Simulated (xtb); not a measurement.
## Geometry relaxation of CH₅GeNS (part 1 of 4)

The run: geometry relaxation of CH₅GeNS, SMILES [NH2][GeH]1[CH2][S]1. Method and program: GFN2-xTB (xtb 6.7.1).

The geometry: force field.

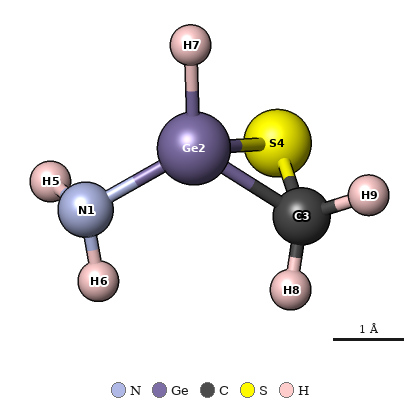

Fig. 1: The structure as given in the input (ball-and-stick view, seen at a tilt; atoms are numbered from 1 in the order of the input). Sticks mark near contacts. Bond lengths as drawn: C–Ge 1.90 Å, C–H 1.06 to 1.16 Å, C–S 1.74 Å, Ge–H 1.57 Å, Ge–N 1.80 Å, Ge–S 2.25 Å and H–N 1.07 to 1.08 Å.

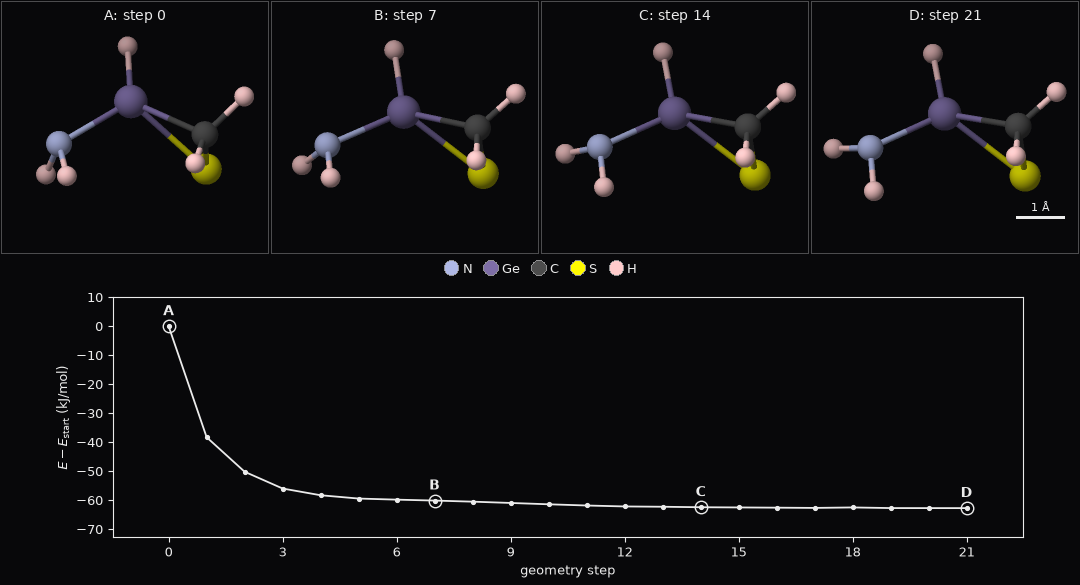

Fig. 2: Frames of the relaxation (ball-and-stick view, seen at a tilt) above the curves, on which the letters mark them (steps are counted from 0).

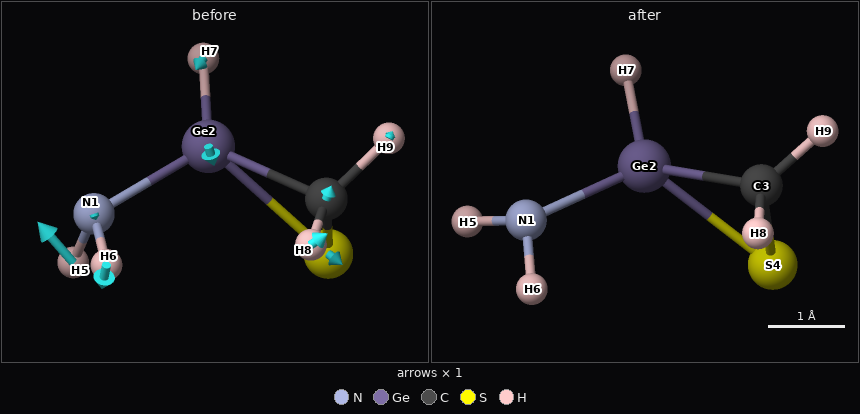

Fig. 3: Before (left) and after (right) the relaxation, at one scale (ball-and-stick view, seen at a tilt). The teal arrows give the displacements, at true length. The atom that moves furthest after the best rigid fit is H5 (0.74 Å). By element the largest moves are H 0.74 Å, Ge 0.33 Å, S 0.25 Å, C 0.21 Å, N 0.09 Å. Distances before and after: C3–S4 1.736 → 1.899 Å, C3–H9 1.159 → 1.081 Å, Ge2–H7 1.572 → 1.498 Å, N1–H5 1.080 → 1.010 Å. Among the angles that change: S4–Ge2–H7 106.0° → 121.5°, Ge2–C3–H9 112.9° → 122.6°, N1–Ge2–S4 110.6° → 119.9°. Over 21 geometry steps the energy falls by 62.7 kJ/mol. (Atoms are counted from 1 in the order of the input.)

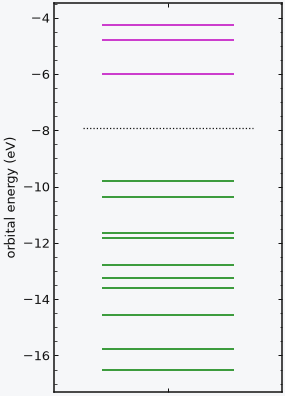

Fig. 4: Orbital energies near the frontier; the dotted line parts filled from empty levels, and levels within 0.02 eV of each other stand side by side. Highest filled −9.80 eV, lowest empty −6.00 eV, 3.80 eV apart.

The input that produced these results follows, with the program's output.

## The input (mol.coord)
```
$coord
     -1.021019025135      2.839880420088     -1.384602331513  n
      1.294651367981      0.474888175118     -0.626633182926  ge
      0.268719054922     -1.792594201820      1.971551265822  c
     -0.422542761466     -3.403963668288     -0.802188739904  s
     -1.963236470874      2.344394230211     -3.126551873193  h
     -2.500485608105      2.857643845659     -0.009259658011  h
      3.783420674113      0.342229401170     -2.244616690830  h
     -1.230967597581     -1.101899303269      3.119181941307  h
      1.958512155562     -2.648073218438      3.070615979904  h
$end
```

Command:
```bash
xtb -c 0 --gfn 2 --opt --json -- mol.coord > out.txt 2> xtb.err
```

## What the program printed
```
* xtb version 6.7.1
   ID    Z sym.   atoms
    1    7 n      1
    2   32 ge     2
    3    6 c      3
    4   16 s      4
    5    1 h      5-9

           -------------------------------------------------
          |                Calculation Setup                |
           -------------------------------------------------

          program call               : xtb -c 0 --gfn 2 --opt --json -- mol.coord
          coordinate file            : mol.coord
          omp threads                :                     1

           -------------------------------------------------
          |                 G F N 2 - x T B                 |
           -------------------------------------------------

      * Hamiltonian:
        H0-scaling (s, p, d)           1.850000    2.230000    2.230000
        zeta-weighting                 0.500000
      * Dispersion:
        s8                             2.700000
        a1                             0.520000
        a2                             5.000000
        s9                             5.000000
      * Repulsion:
        kExp                           1.500000    1.000000
        rExp                           1.000000
      * Coulomb:
        alpha                          2.000000
        third order                    shell-resolved
        anisotropic                    true
        a3                             3.000000
        a5                             4.000000
        cn-shift                       1.200000
        cn-exp                         4.000000
        max-rad                        5.000000

          ...................................................
          :                      SETUP                      :
          :.................................................:
          :  # basis functions                  33          :
          :  # atomic orbitals                  31          :
          :  # shells                           15          :
          :  # electrons                        24          :
          :  max. iterations                   250          :
          :  Hamiltonian                  GFN2-xTB          :
          :  restarted?                      false          :
          :  GBSA solvation                  false          :
          :  PC potential                    false          :
          :  electronic temp.          300.0000000     K    :
          :  accuracy                    1.0000000          :
          :  -> integral cutoff          0.2500000E+02      :
          :  -> integral neglect         0.1000000E-07      :
          :  -> SCF convergence          0.1000000E-05 Eh   :
          :  -> wf. convergence          0.1000000E-03 e    :
          :  Broyden damping             0.4000000          :
          :  net charge                          0          :
          :  unpaired electrons                  0          :
          ...................................................

 iter      E             dE          RMSdq      gap      omega  full diag
   1    -12.3637822 -0.123638E+02  0.933E+00    2.87       0.0  T
   2    -11.9460200  0.417762E+00  0.119E+01    4.98       1.0  T
   3    -12.8163058 -0.870286E+00  0.352E+00    3.37       1.0  T
   4    -12.8059159  0.103898E-01  0.249E+00    3.21       1.0  T
   5    -12.8226191 -0.167032E-01  0.619E-01    2.83       1.0  T
   6    -12.8230552 -0.436023E-03  0.517E-01    2.95       1.0  T
   7    -12.8237714 -0.716287E-03  0.109E-01    2.95       1.0  T
   8    -12.8237813 -0.989724E-05  0.842E-02    2.92       1.0  T
   9    -12.8237904 -0.902895E-05  0.350E-02    2.92       1.0  T
  10    -12.8237934 -0.307962E-05  0.814E-03    2.93       4.1  T
  11    -12.8237935 -0.371086E-07  0.197E-03    2.92      16.9  T
  12    -12.8237935 -0.110102E-08  0.311E-04    2.92     107.3  T
  13    -12.8237935 -0.149150E-09  0.108E-04    2.92     308.4  T

   *** convergence criteria satisfied after 13 iterations ***

         #    Occupation            Energy/Eh            Energy/eV
      -------------------------------------------------------------
         1        2.0000           -0.6964085             -18.9502
       ...           ...                  ...                  ...
         6        2.0000           -0.5166287             -14.0582
         7        2.0000           -0.4963320             -13.5059
         8        2.0000           -0.4791892             -13.0394
         9        2.0000           -0.4548700             -12.3776
        10        2.0000           -0.4248394             -11.5605
        11        2.0000           -0.3729107             -10.1474
        12        2.0000           -0.3528485              -9.6015 (HOMO)
        13                         -0.2453692              -6.6768 (LUMO)
        14                         -0.1869120              -5.0861
        15                         -0.1347741              -3.6674
        16                         -0.0861974              -2.3456
        17                         -0.0167472              -0.4557
       ...                                ...                  ...
        31                          1.1929200              32.4610
      -------------------------------------------------------------
                  HL-Gap            0.1074792 Eh            2.9247 eV
             Fermi-level           -0.2991088 Eh           -8.1392 eV

 SCC (total)                   0 d,  0 h,  0 min,  0.006 sec
 SCC setup                      ...        0 min,  0.000 sec (  1.150%)
 Dispersion                     ...        0 min,  0.000 sec (  0.699%)
 classical contributions        ...        0 min,  0.000 sec (  0.123%)
 integral evaluation            ...        0 min,  0.001 sec ( 14.436%)
 iterations                     ...        0 min,  0.003 sec ( 60.624%)
 molecular gradient             ...        0 min,  0.001 sec ( 21.635%)
 printout                       ...        0 min,  0.000 sec (  1.092%)

         :::::::::::::::::::::::::::::::::::::::::::::::::::::
         ::                     SUMMARY                     ::
         :::::::::::::::::::::::::::::::::::::::::::::::::::::
         :: total energy             -12.732924073662 Eh    ::
         :: gradient norm              0.123130198474 Eh/a0 ::
         :: HOMO-LUMO gap              2.924658170802 eV    ::
         ::.................................................::
         :: SCC energy               -12.823789691663 Eh    ::
         :: -> isotropic ES            0.015944740534 Eh    ::
         :: -> anisotropic ES          0.001001590536 Eh    ::
         :: -> anisotropic XC          0.010303866151 Eh    ::
         :: -> dispersion             -0.005459261540 Eh    ::
         :: repulsion energy           0.090865618001 Eh    ::
         :: add. restraining           0.000000000000 Eh    ::
         :: total charge              -0.000000000000 e     ::
         :::::::::::::::::::::::::::::::::::::::::::::::::::::

      -----------------------------------------------------------
     |                   =====================                   |
     |                        A N C O P T                        |
     |                   =====================                   |
     |               Approximate Normal Coordinate               |
     |                Rational Function Optimizer                |
      -----------------------------------------------------------

          ...................................................
          :                      SETUP                      :
          :.................................................:
          :   optimization level            normal          :
          :   max. optcycles                   200          :
          :   ANC micro-cycles                  20          :
          :   degrees of freedom                21          :
          :.................................................:
          :   RF solver                   davidson          :
          :   write xtbopt.log                true          :
          :   linear?                        false          :
          :   energy convergence         0.5000000E-05 Eh   :
          :   grad. convergence          0.1000000E-02 Eh/α :
          :   maximum RF displ.          1.0000000          :
          :   Hlow (freq-cutoff)         0.1000000E-01      :
          :   Hmax (freq-cutoff)         5.0000000          :
          :   S6 in model hess.         20.0000000          :
          ...................................................

generating ANC from exact Hessian ...
Using Lindh-Hessian (1995)
 Shifting diagonal of input Hessian by    6.6695502595397783E-003
 Lowest  eigenvalues of input Hessian
    0.000000    0.000000    0.000000    0.000000    0.000000    0.000000
    0.010000    0.012068    0.014577    0.015322    0.020076    0.030787
    0.051990    0.080722    0.087333    0.103175    0.127777    0.137395
 Highest eigenvalues
    0.618785    0.721519    1.033332    1.044147    1.119499    1.346716

........................................................................
.............................. CYCLE    1 ..............................
........................................................................

 iter      E             dE          RMSdq      gap      omega  full diag
   1    -12.8237935 -0.128238E+02  0.383E-05    2.92       0.0  T
   2    -12.8237935  0.472333E-11  0.331E-05    2.92    1007.1  T
   3    -12.8237935 -0.651923E-11  0.238E-05    2.92    1398.5  T
     SCC iter.                  ...        0 min,  0.001 sec
     gradient                   ...        0 min,  0.001 sec
 * total energy  :   -12.7329241 Eh     change       -0.1082867E-10 Eh
   gradient norm :     0.1231302 Eh/α   predicted     0.0000000E+00 (-100.00%)
   displ. norm   :     0.3318461 α      lambda       -0.2086003E-01
   maximum displ.:     0.1413215 α      in ANC's #7, #5, #6, ...

........................................................................
.............................. CYCLE    2 ..............................
........................................................................

 iter      E             dE          RMSdq      gap      omega  full diag
   1    -12.8450534 -0.128451E+02  0.109E+00    3.04       0.0  T
   2    -12.8449395  0.113985E-03  0.833E-01    3.04       1.0  T
   3    -12.8419956  0.294385E-02  0.533E-01    3.14       1.0  T
   4    -12.8449094 -0.291375E-02  0.369E-01    3.01       1.0  T
   5    -12.8454996 -0.590216E-03  0.879E-02    3.05       1.0  T
   6    -12.8455048 -0.526640E-05  0.529E-02    3.05       1.0  T
   7    -12.8455121 -0.728313E-05  0.101E-02    3.06       3.3  T
   8    -12.8455123 -0.133511E-06  0.310E-03    3.06      10.8  T
   9    -12.8455123 -0.240733E-07  0.105E-03    3.06      31.7  T
  10    -12.8455123 -0.267899E-08  0.141E-04    3.06     235.7  T
  11    -12.8455123 -0.110223E-10  0.364E-05    3.06     916.1  T
     SCC iter.                  ...        0 min,  0.002 sec
     gradient                   ...        0 min,  0.001 sec
 * total energy  :   -12.7475012 Eh     change       -0.1457717E-01 Eh
   gradient norm :     0.0566475 Eh/α   predicted    -0.1157859E-01 ( -20.57%)
   displ. norm   :     0.3572829 α      lambda       -0.8515926E-02
   maximum displ.:     0.2661254 α      in ANC's #3, #1, #5, ...
```

Time and hardware: the xtb run behind this (9 atoms in its input) took 0.12 s of wall time on one thread of Arm Neoverse V1. The host was shared, so the time is rough.
